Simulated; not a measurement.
```xyz
17

Si   -0.0860    0.2298    0.1101
Si   -0.2702    0.4777    2.4625
H    -1.6597    0.1452    2.9351
H     0.6711   -0.3989    3.2373
H    -0.0007    1.8955    2.8717
N     1.6061    0.3392   -0.2910
H     2.2505   -0.3075    0.1714
H     1.8485    0.4291   -1.2814
N    -0.8172    1.4556   -0.9122
H    -1.8378    1.4951   -0.9588
H    -0.4367    2.4048   -0.8653
N    -0.8521   -1.3354   -0.2353
H    -1.6707   -1.5991    0.3219
H    -1.0350   -1.5531   -1.2220
S     1.7439   -3.6369    0.3308
H     0.6509   -2.8081    0.1528
H     1.4223   -3.9004    1.6291
```

Theory: RKS BLYP/6-31G*.

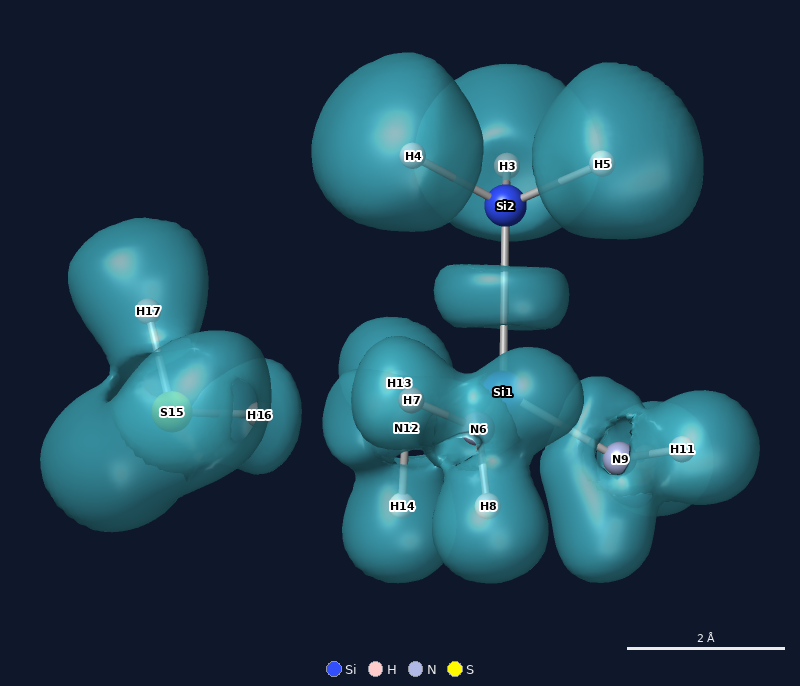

H9N3Si2···H2S. Isosurface of the ELF at 0.75 (cyan), seen across its widest extent. Core shells and regions of very low density are left out.

What do the ELF domains correspond to?

The surface consists of one region between bonded Si–Si atoms (shared pairs), three regions around hydrogen nuclei, three joined regions spread over several atoms (H, N), in which their bonds and any lone pairs are merged and one joined region spread over several atoms (H, S), in which their bonds and any lone pairs are merged.

Values along some short contacts:
N12···H16 (2.14 Å): the ELF dips to about 0.15 between them. Si–N (1.74 Å): the ELF peaks at about 0.90 between the atoms (a polar covalent bond).

Timing: a run of the BLYP/6-31G* relaxation behind this (17 atoms in its input) needed 41 s on 4 threads of Arm Neoverse V1, with a peak memory of 0.2 GiB. The command was `dft run input.yaml --threads 4 --pin off --max-ram 5120MiB --backend cpu --events-out ev --progress --plain --runs-dir out`. The host was shared, so the time is rough. The program was a development build.
